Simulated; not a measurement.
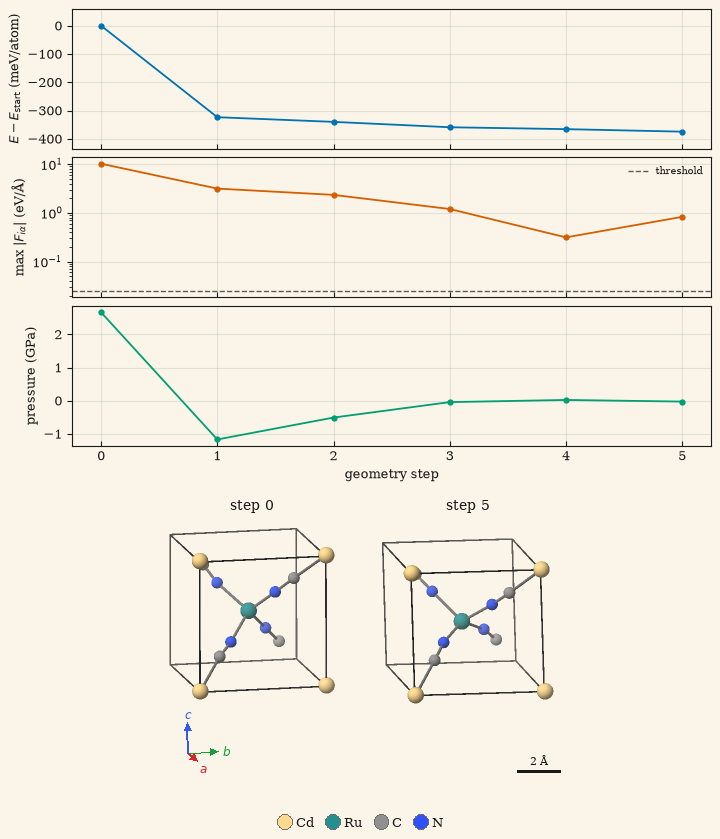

First and last geometry of a relaxation of crystalline CdRuC$_{4}$N$_{4}$ (a generated structure, set up in P1) (coarse preliminary run), with the history of the run. A ball-and-stick model of the cell of the calculation, reduced to other axes, seen slightly off an axis. Lengths and directions refer to the drawn axes.

Theory: DFT PBE, scalar-relativistic, plane waves, PAW.

Input
```yaml
crystal:
  lattice:
    - [6.090781573, -0.0332715555, 0.0424130991]
    - [-0.0332715555, 6.2989537139, 0.0257342741]
    - [0.0424130991, 0.0257342741, 6.1590546947]
  atoms:
    - { symbol: Cd, position: [-0.0085427706, 0.0055821858, -0.0044720407] }
    - { symbol: Ru, position: [0.512143805, 0.5003817261, 0.4989224526], spin: 1.09 }
    - { symbol: C, position: [0.1941204408, 0.1853777482, 0.1842644668] }
    - { symbol: C, position: [0.2256030645, 0.8084911531, 0.7917833047] }
    - { symbol: C, position: [0.7932689673, 0.2216017531, 0.7948989107] }
    - { symbol: C, position: [0.7813364376, 0.7952802354, 0.2034086824] }
    - { symbol: "N", position: [0.3171667832, 0.3198816308, 0.3197045308] }
    - { symbol: "N", position: [0.310252893, 0.6825656492, 0.701211105] }
    - { symbol: "N", position: [0.6965377237, 0.3080940724, 0.6830387159] }
    - { symbol: "N", position: [0.6781126554, 0.6727438458, 0.3272398719] }
basis:
  ecutwfc: 420
kpoints:
  mp_grid: { grid: [4, 4, 4] }
hamiltonian:
  xc: pbe
scf:
  occupations: { method: gaussian, width: 0.2 }
  lower_state_search: "off"
output:
  forces: true
  stress: true
  eigenvalues: true
  populations: true
magnetization:
  spin_polarized: true
relax:
  adjacent_minimum: "off"
  f_tol: 0.025
  max_steps: 60
  cell: { stress_tol: 0.25 }
```

Run as
```bash
dft run input.yaml --threads 1 --pin off --max-ram 2560MiB --backend cpu --events-out ev --progress --plain --runs-dir out
```

**What do the curves and the structures tell?**

The run was cut off at its time limit before the relaxation converged, so the last structure is only a point on the way. The energy falls by 375 meV per atom in 5 geometry steps. Largest force component: 10 eV/Å at the start, 0.83 eV/Å at the end. Pressure: 2.66 GPa at the start and −0.03 GPa at the end. The largest move relative to the cell is that of N9, 0.28 Å roughly along [0 −1 2]. Largest moves by element: N 0.28 Å, C 0.27 Å, Ru 0.25 Å, Cd 0.09 Å. Cell: a 6.091 → 6.306 Å (+3.5 %), b 6.159 → 6.352 Å (+3.1 %), c 6.299 → 5.883 Å (−6.6 %), α 90.5° → 93.0°, β 90.6° → 92.7°, γ 90.8° → 92.8°. Volume −0.6 %. Among the contacts that change: C3–N7 1.411 → 1.179 Å, Cd1–C3 2.047 → 2.238 Å, Ru2–N10 1.802 → 1.935 Å, C5–N9 1.063 → 1.171 Å. Among the angles between lasting bonds that change: N7–Ru2–N9 108.1° → 138.2°, N9–Ru2–N10 112.0° → 97.9°, N7–Ru2–N10 110.3° → 97.8°. The space group stays P1 (No. 1).

```
step  E − E(0), meV/atom  largest force component, eV/Å  pressure, GPa  volume, Å³/atom
   0                0.00                        10.2145           2.66           23.627
   1             -323.61                         3.1523          -1.17           23.884
   2             -340.10                         2.3389          -0.51           23.743
   3             -359.11                         1.1994          -0.04           23.598
   4             -365.81                         0.3137           0.02           23.617
   5             -374.72                         0.8279          -0.03           23.478
```

Cost: the PBE cell relaxation behind this (10 atoms in its input) was stopped at its time limit after 9.5 min of wall time on one thread of Intel Xeon Platinum 8375C (Ice Lake), with a peak memory of 0.98 GiB. The host was shared, and the program was a development build.
